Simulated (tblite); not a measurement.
## Geometry relaxation of C5H7F3OSi

System: C5H7F3OSi.
Method: GFN2-xTB geometry optimisation, gas phase (tblite 0.8.0).

It belongs to a series of runs on one base structure; here: H on C replaced by CHF2.

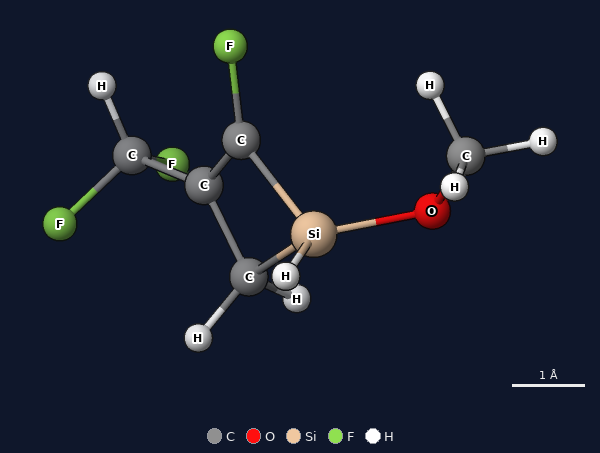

Figure 1. The input geometry (ball-and-stick view, seen at a tilt). Bond lengths as drawn: C–C 1.27 to 1.52 Å, C–F 1.36 to 1.40 Å, C–H 1.09 to 1.17 Å, C–O 1.36 Å, C–Si 1.79 Å, H–Si 1.48 Å and O–Si 1.71 Å.

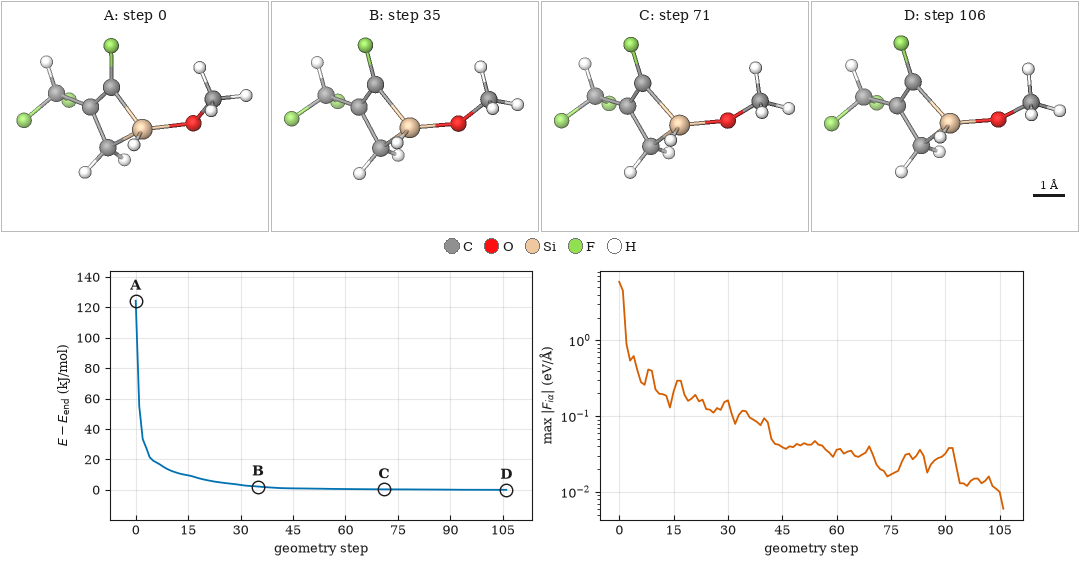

Figure 2. Frames of the relaxation (ball-and-stick view, seen at a tilt) above the curves, on which the letters mark them (steps are counted from 0).

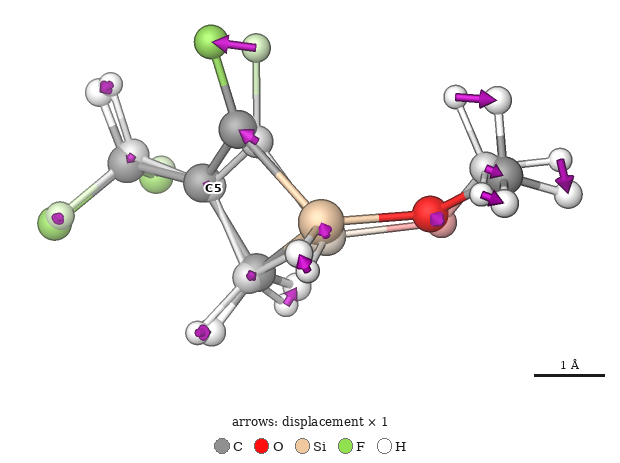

Figure 3. Start (faint) and end (solid) with the displacements as pink arrows, at true length (ball-and-stick view, seen at a tilt). The two geometries are laid on each other by the best rigid fit. The atom that moves furthest after the best rigid fit is F10 (0.65 Å). Largest moves by element: F 0.65 Å, H 0.62 Å, C 0.34 Å, O 0.29 Å, Si 0.27 Å. Distances before and after: Si3–C4 1.788 → 1.914 Å, O2–Si3 1.706 → 1.606 Å, C4–H16 1.166 → 1.088 Å, C4–C5 1.445 → 1.510 Å. Among the angles that change: C1–O2–Si3 112.4° → 131.8°, Si3–C9–F10 130.5° → 139.7°, O2–Si3–C4 119.8° → 110.6°. The energy falls by 124.4 kJ/mol in 106 geometry steps. The largest force component goes from 5.9 to 0.006 eV/Å. (Atoms are counted from 1 in the order of the input.)

The input and output of the run follow.

### Input file
```
{"job": {"kind": "relax", "xc": "GFN2-xTB", "basis": "xTB"}, "charge": 0, "multiplicity": 1}
C     -3.013600    -0.128100     0.677900
O     -1.867700    -0.852700     0.816400
Si    -0.793100    -0.628100    -0.490000
C      0.921500    -1.105400    -0.321600
C      1.341800     0.271800    -0.202700
C      2.745400     0.836200    -0.026300
F      3.256200     0.378000     1.148300
F      3.458300     0.258400    -1.086800
C      0.207700     0.842600    -0.318300
F     -0.158800     2.195600    -0.302400
H     -2.760000     0.956000     0.684600
H     -3.662100    -0.291700     1.576300
H     -3.574100    -0.353400    -0.242000
H     -1.390300    -0.888300    -1.817300
H      1.384900    -1.675900    -1.178000
H      1.147100    -1.723200     0.641800
H      2.749900     1.920000    -0.153200
```

The first line tells a small driver script what to run in tblite; the rest is the geometry in Å.

Run as:
```bash
OMP_NUM_THREADS=1 python <driver script> task.json out
```

### What the program printed
```
step      E/eV     max force
  0    -930.91368    6.621
  1    -931.63008    4.616
  2    -931.85665    0.961
  3    -931.91549    0.732
  4    -931.98062    0.661
  5    -932.00409    0.451
  6    -932.01721    0.293
  7    -932.03093    0.315
  8    -932.04697    0.447
  9    -932.06060    0.418
 10    -932.07143    0.270
 11    -932.08033    0.250
 12    -932.08803    0.261
 13    -932.09465    0.208
 14    -932.09957    0.163
 15    -932.10373    0.225
 16    -932.10924    0.295
 17    -932.11633    0.293
 18    -932.12345    0.193
 19    -932.12952    0.185
 20    -932.13487    0.215
 21    -932.13971    0.214
 22    -932.14423    0.161
 23    -932.14818    0.165
 24    -932.15152    0.127
 25    -932.15468    0.154
 26    -932.15763    0.151
 27    -932.16034    0.147
 28    -932.16302    0.150
 29    -932.16594    0.158
 30    -932.16930    0.168
 31    -932.17274    0.143
 32    -932.17521    0.089
 33    -932.17673    0.111
 34    -932.17822    0.135
 35    -932.18013    0.132
 36    -932.18225    0.121
 37    -932.18420    0.104
 38    -932.18583    0.086
 39    -932.18734    0.089
 40    -932.18893    0.113
 41    -932.19033    0.100
 42    -932.19119    0.069
 43    -932.19173    0.054
 44    -932.19218    0.047
 45    -932.19262    0.042
 46    -932.19292    0.037
 47    -932.19317    0.040
 48    -932.19341    0.040
 49    -932.19373    0.051
 50    -932.19409    0.044
 51    -932.19443    0.048
 52    -932.19473    0.046
 53    -932.19505    0.043
 54    -932.19545    0.053
 55    -932.19588    0.048
 56    -932.19625    0.043
 57    -932.19655    0.038
 58    -932.19682    0.036
 59    -932.19707    0.033
 60    -932.19730    0.038
 61    -932.19751    0.038
 62    -932.19772    0.033
 63    -932.19795    0.037
 64    -932.19816    0.036
 65    -932.19833    0.032
 66    -932.19847    0.032
 67    -932.19861    0.038
 68    -932.19879    0.040
 69    -932.19898    0.041
 70    -932.19917    0.032
 71    -932.19932    0.027
 72    -932.19945    0.023
 73    -932.19955    0.021
 74    -932.19962    0.018
 75    -932.19967    0.017
 76    -932.19971    0.019
 77    -932.19977    0.024
 78    -932.19986    0.029
 79    -932.19999    0.033
 80    -932.20014    0.035
 81    -932.20028    0.029
 82    -932.20041    0.032
 83    -932.20052    0.039
 84    -932.20065    0.034
 85    -932.20077    0.023
 86    -932.20089    0.026
 87    -932.20100    0.030
 88    -932.20112    0.036
 89    -932.20128    0.035
 90    -932.20147    0.037
 91    -932.20172    0.048
 92    -932.20198    0.041
 93    -932.20214    0.023
 94    -932.20220    0.017
 95    -932.20224    0.015
 96    -932.20228    0.014
 97    -932.20233    0.015
 98    -932.20238    0.018
 99    -932.20242    0.019
100    -932.20246    0.018
101    -932.20250    0.017
102    -932.20256    0.017
103    -932.20260    0.015
104    -932.20263    0.013
105    -932.20265    0.012
106    -932.20267    0.008
```

### Trajectory as extended XYZ (Å, eV, eV/Å), 6 of the 107 frames kept, from step=0 to step=106
```
17
Properties=species:S:1:pos:R:3:forces:R:3 step=0 energy=-930.91368
C    -3.0136   -0.1281    0.6779   -1.6040   1.5100   0.8870
O    -1.8677   -0.8527    0.8164    2.2690  -0.7320  -1.8510
Si   -0.7931   -0.6281   -0.4900   -5.5860  -1.8480   0.3280
C     0.9215   -1.1054   -0.3216    3.6120  -5.1830   1.3020
C     1.3418    0.2718   -0.2027    3.7850   0.7590   0.5670
C     2.7454    0.8362   -0.0263   -0.9470  -1.7870  -1.0010
F     3.2562    0.3780    1.1483    0.2160   0.5560  -0.6540
F     3.4583    0.2584   -1.0868    0.1160   0.6400   1.0180
C     0.2077    0.8426   -0.3183   -2.9490   5.9240  -0.2090
F    -0.1588    2.1956   -0.3024    0.8320  -0.8290   0.0660
H    -2.7600    0.9560    0.6846   -0.3680  -0.3990  -0.1700
H    -3.6621   -0.2917    1.5763    0.3940  -0.1140  -0.7020
H    -3.5741   -0.3534   -0.2420    0.1290  -0.0100   0.3340
H    -1.3903   -0.8883   -1.8173    0.0130   0.0790   0.3310
H     1.3849   -1.6759   -1.1780   -0.2800   0.5510   0.9380
H     1.1471   -1.7232    0.6418   -0.0460   0.8380  -1.5320
H     2.7499    1.9200   -0.1532    0.4150   0.0450   0.3470
17
Properties=species:S:1:pos:R:3:forces:R:3 step=21 energy=-932.13971
C    -3.1570   -0.1291    0.7433    0.0500  -0.0520   0.0270
O    -1.9765   -0.8786    0.5618    0.1610   0.0690  -0.1010
Si   -0.8528   -0.6249   -0.5723   -0.0900   0.0340  -0.1910
C     0.9578   -1.1796   -0.2530    0.0350  -0.0940   0.0550
C     1.3809    0.2690   -0.2343   -0.0590   0.0640   0.0470
C     2.7630    0.8032   -0.0615   -0.0260  -0.0170   0.0390
F     3.3269    0.4130    1.1151   -0.0930  -0.0420  -0.0030
F     3.5950    0.3343   -1.0296    0.0120   0.0200  -0.0570
C     0.2392    0.9359   -0.4164   -0.0950   0.0480  -0.0080
F     0.0949    2.2769   -0.4647    0.0480   0.0010  -0.0200
H    -2.9294    0.9349    0.7995   -0.0210   0.0200   0.0460
H    -3.6131   -0.4614    1.6723   -0.0170  -0.0040   0.0820
H    -3.8568   -0.2923   -0.0768    0.0470  -0.0580  -0.0580
H    -1.3828   -0.8702   -1.9157    0.0620   0.0600   0.0670
H     1.4446   -1.7350   -1.0528   -0.0720  -0.0040   0.0220
H     1.1756   -1.6881    0.6797    0.0180  -0.0360   0.0990
H     2.7837    1.9043   -0.0878    0.0430  -0.0090  -0.0460
17
Properties=species:S:1:pos:R:3:forces:R:3 step=42 energy=-932.19119
C    -3.1412   -0.2148    0.7967   -0.0440   0.0080  -0.0170
O    -1.8954   -0.7890    0.5003    0.0070   0.0350  -0.0040
Si   -0.8589   -0.5088   -0.6970    0.0090   0.0310   0.0430
C     0.8860   -1.1199   -0.2006   -0.0400  -0.0180   0.0080
C     1.3697    0.3087   -0.2499    0.0120  -0.0400  -0.0500
C     2.7708    0.7650   -0.0431    0.0070   0.0220  -0.0070
F     3.2864    0.3040    1.1267    0.0020  -0.0150   0.0080
F     3.5901    0.2849   -1.0217    0.0000  -0.0100   0.0170
C     0.2831    1.0191   -0.5567   -0.0290  -0.0120   0.0040
F     0.2343    2.3595   -0.7024   -0.0190   0.0080  -0.0190
H    -3.0464    0.8638    0.9293    0.0020   0.0010  -0.0180
H    -3.5052   -0.6583    1.7220    0.0250  -0.0450   0.0320
H    -3.8564   -0.4142   -0.0021   -0.0040   0.0050  -0.0320
H    -1.3765   -0.7331   -2.0403   -0.0120   0.0100   0.0200
H     1.4140   -1.7610   -0.8997    0.0050  -0.0080  -0.0390
H     0.9839   -1.5555    0.7897    0.0290  -0.0170   0.0440
H     2.8547    1.8616   -0.0445    0.0500   0.0470   0.0110
17
Properties=species:S:1:pos:R:3:forces:R:3 step=64 energy=-932.19816
C    -3.1707   -0.2388    0.8034    0.0030   0.0140   0.0000
O    -1.8785   -0.7245    0.5517   -0.0040   0.0020  -0.0070
Si   -0.8608   -0.4719   -0.6659   -0.0070   0.0350  -0.0070
C     0.8854   -1.0983   -0.2008    0.0230   0.0100   0.0020
C     1.3858    0.3244   -0.2835    0.0020   0.0120   0.0280
C     2.7932    0.7532   -0.0494   -0.0030   0.0070   0.0020
F     3.2577    0.2694    1.1349    0.0200   0.0090  -0.0230
F     3.6267    0.2529   -1.0044   -0.0010  -0.0090   0.0140
C     0.3036    1.0433   -0.5875    0.0060  -0.0070   0.0000
F     0.2663    2.3797   -0.7709    0.0000  -0.0160   0.0130
H    -3.1485    0.8420    0.9482   -0.0070   0.0120   0.0010
H    -3.5341   -0.7174    1.7125    0.0040  -0.0160  -0.0080
H    -3.8409   -0.4706   -0.0255    0.0040  -0.0160  -0.0050
H    -1.4125   -0.7066   -1.9932   -0.0150  -0.0090   0.0000
H     1.3873   -1.7461   -0.9146   -0.0150  -0.0180   0.0000
H     1.0167   -1.5262    0.7902   -0.0040  -0.0040   0.0010
H     2.9164    1.8475   -0.0383   -0.0070  -0.0050  -0.0090
17
Properties=species:S:1:pos:R:3:forces:R:3 step=85 energy=-932.20077
C    -3.1950   -0.2561    0.7948    0.0020  -0.0080  -0.0060
O    -1.8715   -0.6699    0.5811   -0.0090  -0.0140   0.0060
Si   -0.8593   -0.4391   -0.6448   -0.0080   0.0130   0.0090
C     0.8829   -1.0913   -0.1898   -0.0170  -0.0080   0.0040
C     1.4014    0.3244   -0.2745   -0.0090  -0.0030   0.0180
C     2.8142    0.7465   -0.0658    0.0080  -0.0010  -0.0110
F     3.2962    0.2973    1.1243   -0.0040  -0.0010  -0.0010
F     3.6312    0.2119   -1.0162    0.0120  -0.0080  -0.0090
C     0.3260    1.0565   -0.5713    0.0040   0.0090  -0.0010
F     0.3042    2.3925   -0.7528    0.0020   0.0160   0.0040
H    -3.2374    0.8238    0.9473    0.0030  -0.0160  -0.0040
H    -3.5595   -0.7638    1.6881    0.0030   0.0080  -0.0130
H    -3.8235   -0.5201   -0.0572   -0.0030   0.0050   0.0100
H    -1.4368   -0.6665   -1.9624    0.0100  -0.0120  -0.0070
H     1.3717   -1.7502   -0.9026   -0.0090   0.0010  -0.0150
H     1.0072   -1.5234    0.8000    0.0070   0.0130   0.0170
H     2.9412    1.8397   -0.0914    0.0080   0.0070  -0.0020
17
Properties=species:S:1:pos:R:3:forces:R:3 step=106 energy=-932.20267
C    -3.2253   -0.2819    0.7791    0.0060   0.0020   0.0010
O    -1.8890   -0.6668    0.5938   -0.0060   0.0030  -0.0020
Si   -0.8585   -0.4076   -0.6106    0.0040  -0.0040   0.0010
C     0.8797   -1.0739   -0.1654   -0.0020   0.0010   0.0010
C     1.4113    0.3360   -0.2628    0.0030  -0.0030   0.0040
C     2.8368    0.7364   -0.0984    0.0000   0.0000  -0.0030
F     3.3339    0.3220    1.0985   -0.0020  -0.0030  -0.0050
F     3.6215    0.1472   -1.0441    0.0000  -0.0010   0.0030
C     0.3367    1.0812   -0.5294    0.0050  -0.0020   0.0030
F     0.3262    2.4188   -0.7021   -0.0030   0.0000  -0.0020
H    -3.2933    0.7962    0.9324   -0.0010  -0.0030  -0.0010
H    -3.5986   -0.7983    1.6631    0.0020  -0.0020   0.0020
H    -3.8304   -0.5569   -0.0859    0.0010   0.0010  -0.0030
H    -1.4112   -0.6245   -1.9415    0.0020   0.0010   0.0030
H     1.3538   -1.7428   -0.8794   -0.0030   0.0060   0.0050
H     1.0110   -1.4977    0.8276   -0.0020   0.0040  -0.0060
H     2.9886    1.8248   -0.1682   -0.0030   0.0000   0.0000
```

### Results in brief

```tsv
quantity	value
outcome	converged
total energy	−932.2027 eV
hardware	1 CPU thread, shared host
wall time	0.87 s
peak memory	0.18 GiB
```

Hardware used: one thread of Arm Neoverse V1. The machine was shared with other jobs.
